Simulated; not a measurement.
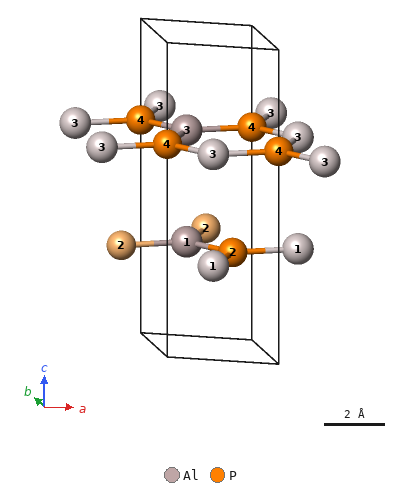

*The input geometry (ball-and-stick view of the cell of the calculation, with the vacuum cut short, seen slightly off an axis; neighbours outside the cell are drawn fainter; atoms are numbered from 1 in the order of the input). An atom can appear more than once, as a periodic image.*

# Single-point calculation, with input and output: AlP

System: AlP (slab, 4 atoms in the cell).
Method: DFT, PBE, dispersion d3bj, plane waves, PAW, PAW set soft_1, no spin polarisation.

Figures and captions count atoms from 1; the log counts them from 0 in places.

What the program printed:
```
Engine: dft, aarch64-unknown-linux-gnu
Pseudopotentials: kind: paw
Pseudopotential: Al, paw, valence charge 3, recommended cutoff 420 eV (normal), [file]
Pseudopotential: P, paw, valence charge 5, recommended cutoff 420 eV (normal), [file]
Functional definition: PBE
  parameter kappa = 0.804
  parameter beta = 0.06672455060314922
  exchange = pbe_x(kappa = kappa, mu = beta*pi^2/3)
  correlation = pbe_c(beta = beta)
Crystal: 4 atoms, lattice volume = 233.868 Å³
Basis set: ecut = 420 eV, 4583 PW (Γ), exchange–correlation on 64×64×270 points (8 copies of the dense FFT grid, shifted against one another)
Bands: 12, of which v1, the nominal top of the filled ones, is band 8 counted from 1 (7 counted from 0)
Symmetry: 6 space group operations
Space group: P3m1 (ITA 156), of the structure as read, at distance tolerance 6.2e-5 Å
k-points: 12 of 81 (time reversal used)
Non-local potential: Al, projectors of the file, l = 0: 2, l = 1: 2, l = 2: 1
Non-local potential: P, projectors of the file, l = 0: 2, l = 1: 2, l = 2: 1
PAW form: soft (Blöchl's): semilocal exchange-correlation on the pseudo side does not see the compensation charge
PAW one-centre angular grid: Al, 110 points (default); XC on 64 Gauss nodes
PAW one-centre angular grid: P, 110 points (default); XC on 64 Gauss nodes
Initial density: superposition of atomic densities (neutral atoms: chi_scale 0, normalization atom)
Initial wavefunctions: pseudopotential atomic-orbital guess
Functional: x = pbe(κ = 0.804, μ = 0.2195149727645171), c = pbe(β = 0.06672455060314922)
SCF iter   1: F=—  HF=-2588.742229 eV  |F-HF|=—  |Δ(HF+E_count)|=         —  Δρ=3.18e-2  dr2=4.20e0  ethr=3.10e-3  p=0.000 e·Å  D=5.60e-9 V/Å  ΔV_dip=-0.00 eV  dr2_dipole=1.46e-4  V_vac-E_F(+/−)=6.17/6.17 eV  ⟨swp⟩=9.2  Hψ=1299  notcnv=0
efield: sawtooth ramp at fractional position 0.8473 (placed from the atoms, in the widest stretch of the axis that holds none; the zero of the levels goes with the place), width 0.0400; the density the first Hamiltonian is built on has a dipole p = 0.000 e·Å; the dipole correction subtracts the counter field D = 5.60e-9 V/Å, which shifts the + side's vacuum level by -0.00 eV against the − side's; the planar-averaged density in the ramp window peaks in size at 1.7e-7 e/Å³
preconditioner: resta → Resta (q_TF=auto, 1.745 Å⁻¹)  ε∞=2.4, the Penn estimate 2.3826922978651526  [insulator: Δε(μ)=2.513 eV  Ē_g=8.260 eV  σ=0.050 eV  W_gap=1.00  ℏωp=9.7 eV  vacuum switching on, ρ_ref=4.9e-3 e/Å³]
SCF iter   2: F=—  HF=-2587.581293 eV  |F-HF|=—  |Δ(HF+E_count)|=    1.16e0  Δρ=1.32e-2  dr2=4.23e-1  ethr=3.10e-3  p=0.004 e·Å  D=3.37e-3 V/Å  ΔV_dip=-0.06 eV  dr2_dipole=1.60e-5  V_vac-E_F(+/−)=5.12/5.18 eV  ⟨swp⟩=3.0  Hψ=430  notcnv=0  κ⁻¹=1.0e0(r=1)
SCF iter   3: F=—  HF=-2587.498707 eV  |F-HF|=—  |Δ(HF+E_count)|=   8.26e-2  Δρ=5.48e-3  dr2=6.21e-2  ethr=2.64e-3  p=0.003 e·Å  D=2.02e-3 V/Å  ΔV_dip=-0.04 eV  dr2_dipole=2.51e-6  V_vac-E_F(+/−)=4.75/4.79 eV  ⟨swp⟩=1.6  Hψ=175  notcnv=0  κ⁻¹=2.5e-2(r=2)
SCF iter   4: F=—  HF=-2587.496024 eV  |F-HF|=—  |Δ(HF+E_count)|=   2.68e-3  Δρ=8.01e-4  dr2=1.34e-3  ethr=3.88e-4  p=0.004 e·Å  D=2.71e-3 V/Å  ΔV_dip=-0.05 eV  dr2_dipole=7.02e-7  V_vac-E_F(+/−)=4.51/4.56 eV  ⟨swp⟩=3.2  Hψ=291  notcnv=0  κ⁻¹=1.0e-4(r=3)
SCF iter   5: F=—  HF=-2587.496563 eV  |F-HF|=—  |Δ(HF+E_count)|=   5.39e-4  Δρ=2.57e-4  dr2=2.08e-4  ethr=8.37e-6  p=0.003 e·Å  D=2.39e-3 V/Å  ΔV_dip=-0.04 eV  dr2_dipole=3.47e-7  V_vac-E_F(+/−)=4.50/4.54 eV  ⟨swp⟩=2.2  Hψ=241  notcnv=0  κ⁻¹=9.7e-5(r=4)
SCF iter   6: F=—  HF=-2587.496775 eV  |F-HF|=—  |Δ(HF+E_count)|=   2.12e-4  Δρ=7.61e-5  dr2=1.97e-5  ethr=1.30e-6  p=0.003 e·Å  D=2.53e-3 V/Å  ΔV_dip=-0.04 eV  dr2_dipole=6.60e-9  V_vac-E_F(+/−)=4.48/4.52 eV  ⟨swp⟩=2.2  Hψ=231  notcnv=0  κ⁻¹=2.5e-6(r=5)
SCF iter   7: F=—  HF=-2587.496772 eV  |F-HF|=—  |Δ(HF+E_count)|=   2.72e-6  Δρ=3.82e-5  dr2=3.20e-6  ethr=1.23e-7  p=0.003 e·Å  D=2.47e-3 V/Å  ΔV_dip=-0.04 eV  dr2_dipole=4.65e-8  V_vac-E_F(+/−)=4.47/4.52 eV  ⟨swp⟩=2.0  Hψ=239  notcnv=0  κ⁻¹=8.5e-7(r=6)
SCF iter   8: F=-2587.496774 eV  HF=-2587.496774 eV  |F-HF|=4.92e-8  |Δ(HF+E_count)|=   1.62e-6  Δρ=6.08e-6  dr2=9.73e-8  ethr=6.25e-10  p=0.003 e·Å  D=2.53e-3 V/Å  ΔV_dip=-0.04 eV  dr2_dipole=1.85e-9  V_vac-E_F(+/−)=4.47/4.51 eV  ⟨swp⟩=7.2  Hψ=998  notcnv=0
SCF 1 converged in 8 iterations: F = -2587.496774 eV  dr2 = 9.73e-8
  greatest PAW one-centre occupation: 0.771 electrons in one spin orbital (limit 2), on the P atom at site 3 (counted from 0), in its partial waves of l = 0
```

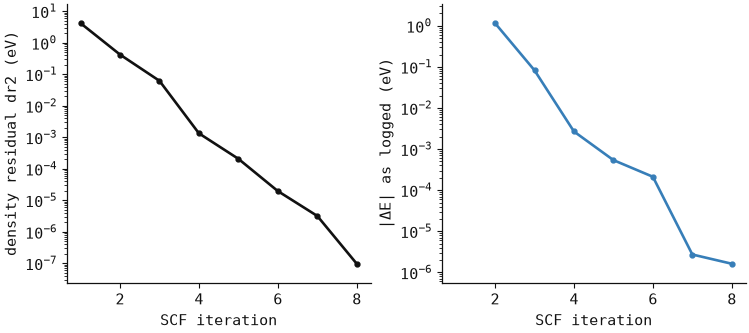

*Convergence of the self-consistent field: density residual dr2 and size of the energy change against the SCF iteration.*

The residual falls at every step.

```
SCF converged after 8 iterations
Stability not checked: this state was not tested for a lower state beside it, because the mixer in use, unlike msr1, does not test its closes by its own steps (another_mixer; see scf.mixing.algorithm and scf.lower_state_search)
Free energy (F): -2587.496774 eV
Harris-Foulkes:  -2587.496774 eV  (|F-HF|=4.92e-8)
Internal energy: -2587.496774 eV  (E = F + TS)
E sigma→0 (E₀):  -2587.496774 eV
Fermi energy:    -0.844394 eV
Dipole field:    D = 0.002473 V/Å  (p = 0.003196 e·Å, saw-weighted, corrected)
Work function:   Φ+ = 4.4704 eV   Φ− = 4.5137 eV
Levels:          The Fermi level and band energies are counted from a zero that moves with the ramp; work functions are not
--- Per-component energies (eV) ---
  E_band       = -94.858050
  E_kinetic    = 180.152318
  E_local      = -2059.599008  (includes V_loc(G=0)·N_el)
  E_nonlocal   = 85.608689
  E_hartree    = 949.438276
  E_xc         = -219.065261
  E_vxc        = -177.252759  (∫ρ·V_xc dr)
  E_paw        = -2055.547295  (= ΣΔE_a)
  E_vpaw       = -22.638199  (= ΣTr[D̂ρ^β])
  E_aug_tail   = -0.000004  (compensation charges beyond the density's cutoff)
  E_efield     = 0.000004  (sawtooth field / dipole correction)
  E_vefield    = 0.000051  (∫n·V_field dr)
  E_ewald      = 532.221076
  E_disp       = -0.705569  (pairwise vdW)
  E_smearing   = -0.000000  (= −TS)
  E_closure    = 0.000000  (closes the sum)
  Σ components = -2587.496774   (vs F -2587.496774, Δ=0.00e0)
--- Forces (eV/Å), atoms counted from 1 ---
  atom   1  Al     0.00000000     0.00000000     0.05963228
  atom   2  P      0.00000000     0.00000000     0.01279570
  atom   3  Al     0.00000000     0.00000000    -0.05945427
  atom   4  P      0.00000000     0.00000000    -0.01292088
  max |Σ_I F_I| component: 5.28e-5 eV/Å
--- Band table (eV; the first three rows and the last of 12) ---
  k-point 0: bands = ["-12.4397", "-12.2470", "-4.2736", "-2.9894", "-2.6825", "-2.6825", "-2.6605", "-2.6605", "0.3798", "1.0706", "2.8077", "2.8077"]
  k-point 1: bands = ["-12.3270", "-12.1387", "-4.1592", "-3.4750", "-3.4031", "-2.8608", "-2.8515", "-2.7908", "0.9352", "1.6012", "2.6358", "2.7791"]
  k-point 2: bands = ["-12.0059", "-11.8327", "-4.8987", "-4.7556", "-3.7278", "-3.2142", "-3.1042", "-2.5524", "1.1292", "1.4630", "2.7464", "2.9198"]
  k-point 11: bands = ["-10.8242", "-10.8022", "-6.9488", "-6.6540", "-5.2451", "-5.2234", "-1.7715", "-1.7494", "0.0586", "1.7569", "3.7029", "3.7277"]
```

The run was set up as follows.

The input:
```yaml
crystal:
  lattice:
    - [3.9263056458, 0.0, 0.0]
    - [-1.9631528229, 3.4002804323, 0.0]
    - [0.0, 0.0, 17.5175017991]
  atoms:
    - { symbol: Al, position: [0.3333333333, 0.6666666667, 0.2573854966] }
    - { symbol: P, position: [0.6666666667, 0.3333333333, 0.2568859448] }
    - { symbol: Al, position: [0.3333333333, 0.6666666667, 0.4776652456] }
    - { symbol: P, position: [0.0, 1.0, 0.4771656938] }
kpoints:
  mp_grid: { grid: [9, 9, 1] }
hamiltonian:
  xc: pbe
  pseudopotentials: { kind: paw, paw: { folder: soft_1 } }
  dispersion: d3bj
scf:
  occupations: { method: gaussian, width: 0.05 }
  mixing: { preconditioner: resta }
output:
  forces: true
  eigenvalues: true
efield:
  axis: 3
  dipole_correction: true
  ramp_width: 0.04
accuracy: high
```

Launched with:
```bash
dft run input.yaml --threads 1 --pin off --max-ram 3072MiB --backend cpu --events-out ev --progress --plain --runs-dir out
```

Key numbers:

- outcome: converged
- electrons treated: 16
- free energy: −2587.4968 eV
- Fermi energy: −0.844 eV
- gap on the k-point mesh: 1.81 eV
- largest force (length of the vector): 0.060 eV/Å
- hardware: 1 thread of Arm Neoverse V2, 24 GiB of memory available, shared host
- wall time: 4.5 s
- peak memory: 0.37 GiB

Remarks:

Settings chosen away from the usual ones: scf.mixing.preconditioner set to resta; accuracy set to high; basis.ecutwfc removed.
